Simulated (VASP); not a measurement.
**Pt: a series in uniaxial stress along [001]**

How do stress and energy of Pt follow uniaxial stress along [001]?

Calculated with VASP 6.6.1; PBEsol; plane waves and PAW (Pt), in the first sound run; inputs show where later runs differ.

## 1. The structure

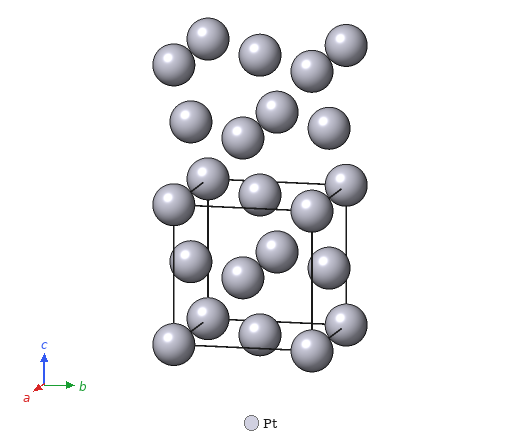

Start, viewed slightly off an axis; platinum light grey. 1×1×2 cells are drawn. This picture shows the conventional cell, with its axes. Some periodic images of atoms are drawn too.

## 2. Relax the crystal, PBEsol

The series starts from the cell that this level prefers, so that zero strain is near zero stress.

Level: PBEsol; plane waves and PAW (Pt).

Contents of INCAR:

```
SYSTEM = Pt
PREC = Accurate
ENCUT = 450
EDIFF = 1E-07
NELM = 120
ISMEAR = 1
SIGMA = 0.15
LREAL = .FALSE.
ALGO = Normal
GGA = PS
NBANDS = 11
LASPH = .TRUE.
LORBIT = 11
LWAVE = .FALSE.
LCHARG = .FALSE.
KPAR = 8
IBRION = 2
NSW = 40
ISIF = 3
EDIFFG = -0.005
POTIM = 0.4
```

Contents of POSCAR:

```
Pt
1.0
    0.0000000000      1.9600000000      1.9600000000
    1.9600000000      0.0000000000      1.9600000000
    1.9600000000      1.9600000000      0.0000000000
Pt
1
Direct
    0.0000000000      0.0000000000      0.0000000000
```

Contents of KPOINTS:

```
Automatic mesh
0
Gamma
26 26 26
0 0 0
```

Potentials, in the order of the species: Pt (PBE family, release 64).

Started as:

```
$ mpirun -np 8 vasp_std
```

Output:

```text
[banner, memory and clock lines left out]
running    8 mpi-ranks, on    1 nodes
[...]
|                                                                             |
|           W    W    AA    RRRRR   N    N  II  N    N   GGGG   !!!           |
|           W    W   A  A   R    R  NN   N  II  NN   N  G    G  !!!           |
|           W    W  A    A  R    R  N N  N  II  N N  N  G       !!!           |
|           W WW W  AAAAAA  RRRRR   N  N N  II  N  N N  G  GGG   !            |
|           WW  WW  A    A  R   R   N   NN  II  N   NN  G    G                |
|           W    W  A    A  R    R  N    N  II  N    N   GGGG   !!!           |
|                                                                             |
|     For optimal performance we recommend to set                             |
|       NCORE = 2 up to number-of-cores-per-socket                            |
|     NCORE specifies how many cores store one orbital (NPAR=cpu/NCORE).      |
|     This setting can greatly improve the performance of VASP for DFT.       |
[...]
DAV:   4    -0.696264120502E+01   -0.27538E-04   -0.74964E-05 12688   0.569E-02    0.758E-03
DAV:   5    -0.696264070143E+01    0.50359E-06   -0.11866E-06 12865   0.986E-03    0.197E-03
DAV:   6    -0.696264110827E+01   -0.40684E-06   -0.64851E-08 13026   0.157E-03    0.284E-04
DAV:   7    -0.696264109547E+01    0.12800E-07   -0.15863E-09  6239   0.289E-04
   2 F= -.69626411E+01 E0= -.69620253E+01  d E =0.382317E-03
 trial-energy change:    0.000382  1 .order    0.000395   -0.000685    0.001476
 step:   0.3249(harm=  0.3169)  dis= 0.00000  next Energy=    -6.963135 (dE=-0.112E-03)
[...]
N       E                     dE             d eps       ncg     rms          rms(c)
DAV:   1    -0.696622573160E+01   -0.35846E-02   -0.63848E-02 11701   0.236E+00    0.388E-01
DAV:   2    -0.696330383837E+01    0.29219E-02   -0.79288E-03 11641   0.677E-01    0.159E-01
DAV:   3    -0.696313082293E+01    0.17302E-03   -0.77362E-04 12889   0.201E-01    0.840E-02
DAV:   4    -0.696313621102E+01   -0.53881E-05   -0.30395E-05 12641   0.357E-02    0.284E-03
DAV:   5    -0.696313622017E+01   -0.91517E-08   -0.38329E-07 13453   0.490E-03
   3 F= -.69631362E+01 E0= -.69625045E+01  d E =-.112807E-03
[...]
reached required accuracy - stopping structural energy minimisation
```

The job ended after 23 s (8 MPI ranks of AMD EPYC 7R43, shared host; peak memory 1.2 GiB).

Lines that name or quote the potential files are left out of all logs, and their timing lines are given in words.

Parts of OUTCAR (step 2):

```text
  Total        0.0025225      0.0025225      0.0025225      0.0000000      0.0000000      0.0000000
  in kB        0.2691487      0.2691487      0.2691487      0.0000000      0.0000000      0.0000000
  external PRESSURE =       0.2691487 kB  Pullay stress =       0.0000000 kB

 POSITION                                       TOTAL-FORCE (eV/Angst)
 -----------------------------------------------------------------------------------
      0.00000      0.00000      0.00000         0.000000      0.000000      0.000000
 -----------------------------------------------------------------------------------
    total drift:                                0.000000     -0.000000     -0.000000

  FREE ENERGIE OF THE ION-ELECTRON SYSTEM (eV)
  ---------------------------------------------------
  free  energy   TOTEN  =        -6.9631362202 eV

  energy  without entropy=       -6.9612409576  energy(sigma->0) =       -6.96250447

 reached required accuracy - stopping structural energy minimisation

[... 3 further parts left out ...]
[key lines of the parts left out:]
E-fermi :  11.1756
```

Numbers from this step:

| Quantity | Value |
| --- | --- |
| energy(sigma→0) of the program | -6.9625 eV |
| stress, compression positive | xx, yy, zz 0.03, 0.03, 0.03 GPa |
| volume | 15.016 Å³ |
| ionic steps | 3 |

## 3. Strain across the axis, PBEsol

One member in full: the axis is strained by -1 %, and the two directions across it are strained alike until their mean stress is under 0.012 GPa or five steps are spent.

This step took 3 runs, each at a new trial strain with the atoms of the one before; the last is shown.

Level: PBEsol; plane waves and PAW (Pt).

INCAR, as its differences from that of step 2:

```diff
@@ -15,7 +15,7 @@
 LCHARG = .FALSE.
-KPAR = 8
-IBRION = 2
-NSW = 40
-ISIF = 3
-EDIFFG = -0.005
-POTIM = 0.4
+KPAR = 2
+IBRION = 1
+NSW = 25
+ISIF = 2
+EDIFFG = -0.004
+POTIM = 0.3
```

Contents of POSCAR:

```
Pt
1.0
    0.0000000000      1.9665064620      1.9385288960
    1.9665064620      0.0000000000      1.9385288960
    1.9665064620      1.9665064620      0.0000000000
Pt
1
Direct
    0.0000000000      0.0000000000      0.0000000000
```

KPOINTS is that of step 2.

Started as:

```
$ mpirun -np 2 vasp_std
```

Output:

```text
[banner, memory and clock lines left out]
running    2 mpi-ranks, on    1 nodes
[...]
[... a notice as in an earlier step ...]

 LDA part: xc-table for (Slater+PW92), standard interpolation
 POSCAR, INCAR and KPOINTS ok, starting setup
[...]
entering main loop
       N       E                     dE             d eps       ncg     rms          rms(c)
DAV:   1     0.337158311547E+02    0.33716E+02   -0.48978E+03 30658   0.744E+02
DAV:   2    -0.690573140031E+01   -0.40622E+02   -0.38878E+02 33651   0.164E+02
DAV:   3    -0.741403802794E+01   -0.50831E+00   -0.50496E+00 34164   0.173E+01
DAV:   4    -0.741599809565E+01   -0.19601E-02   -0.19599E-02 33694   0.127E+00
[...]
DAV:  10    -0.696244773596E+01   -0.45408E-05   -0.39866E-06 37425   0.140E-02    0.557E-03
DAV:  11    -0.696244800359E+01   -0.26763E-06   -0.51833E-08 27985   0.206E-03    0.133E-03
DAV:  12    -0.696244804068E+01   -0.37089E-07   -0.30265E-09 17273   0.408E-04
   1 F= -.69624480E+01 E0= -.69618353E+01  d E =-.696245E+01
 BRION: g(F)=  0.352E-64 g(S)=  0.000E+00
 reached required accuracy - stopping structural energy minimisation
```

Wall time 81 s (2 MPI ranks); peak memory 0.47 GiB; 2.4 min of CPU time.

OUTCAR, selected parts (step 3):

```text
  Total       -0.0003115     -0.0003115      0.1326415      0.0000000      0.0000000     -0.0000000
  in kB       -0.0332878     -0.0332878     14.1741472      0.0000000      0.0000000     -0.0000000
  external PRESSURE =       4.7025239 kB  Pullay stress =       0.0000000 kB

 POSITION                                       TOTAL-FORCE (eV/Angst)
 -----------------------------------------------------------------------------------
      0.00000      0.00000      0.00000        -0.000000     -0.000000      0.000000
 -----------------------------------------------------------------------------------
    total drift:                               -0.000000     -0.000000     -0.000000

  FREE ENERGIE OF THE ION-ELECTRON SYSTEM (eV)
  ---------------------------------------------------
  free  energy   TOTEN  =        -6.9624480407 eV

  energy  without entropy=       -6.9606096746  energy(sigma->0) =       -6.96183525

[... 1 part as in an earlier step ...]

[... 3 further parts left out ...]
[key lines of the parts left out:]
E-fermi :  11.2038
```

Numbers from this step:

```
energy(sigma→0) of the program : -6.9618 eV
stress, compression positive   : xx, yy, zz 0.00, 0.00, 1.42 GPa
ionic steps                    : 1
```

## 4. The table

The other members went through these steps as far as the tables show, with the same cutoff and, step by step, the same mesh; 27 runs are not shown. The session took 1.3 core hours (wall time by ranks) on a shared machine.

| strain along the axis (%) | strain across the axis (%) | stress along the axis, tension positive (GPa) | energy above the unstrained row (meV/atom) |
| --- | --- | --- | --- |
| -2.000 | 0.876 | -2.711 | 2.585 |
| -1.500 | 0.651 | -2.076 | 1.467 |
| -1.000 | 0.429 | -1.417 | 0.663 |
| -0.500 | 0.213 | -0.726 | 0.167 |
| 0 | 0.002 | -0.002 | 0.000 |
| 0.500 | -0.203 | 0.750 | 0.172 |
| 1.000 | -0.402 | ? | ? |
| 1.500 | -0.596 | 2.323 | 1.570 |
| 2.000 | -0.786 | 3.132 | 2.808 |

## 5. A fit to the known rows

Fitting a parabola to the 8 known rows (e: strain in %) gives stress = 0.05354 e² + 1.464 e − 0.001640 in GPa; the residuals are 0.0057 GPa r.m.s.

For the withheld row, e = 1, the fit gives 1.515 GPa.

## 6. Checking the prediction

The calculation gives 1.527 GPa, so the prediction is 0.012 GPa too low, more than twice the residual of the fit.

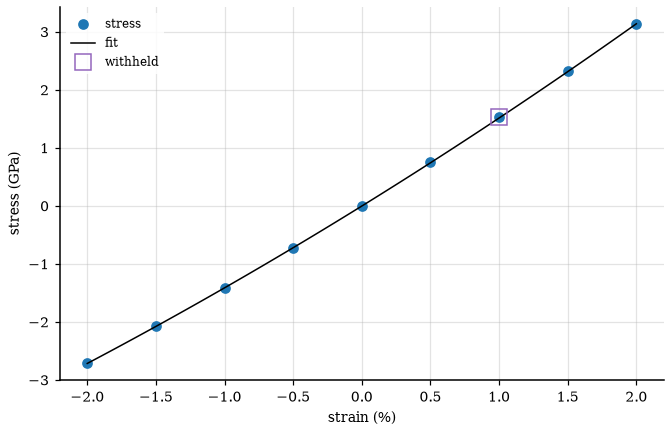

The rows, the fit and the withheld row.

Slopes at zero strain, from cubics through all rows: strain ratio -0.415, stress over strain 148 GPa.

## 7. Results

```
error of the predicted stress  : -0.012 GPa
Poisson ratio                  : 0.415
Young's modulus along the axis : 148 GPa
```

In words: As a check, the curvature of the energy gives 144 GPa for the same modulus (energy per volume = E/2 × strain²), 2 % from the slope of the stress. These are static values: temperature and zero-point motion are left out. In a metal the slopes also depend on mesh and smearing, which were held through the series.

[Lines on the potential files, build, host, timing and source positions are cut from VASP's logs without a mark.]

[Logs are printed without paths, hosts, clocks, repeated set-up lines and the standing remarks that a program may print on its own settings, such as how far it seeks lower states.]

[Hosts, paths, dates, database ids (printed as entryN), source tags and the programs' standing remarks are cut or masked in the printed files.]

[In band tables of VASP the shares of atoms and orbitals are scaled to a sum of 1 inside the atoms' spheres.]
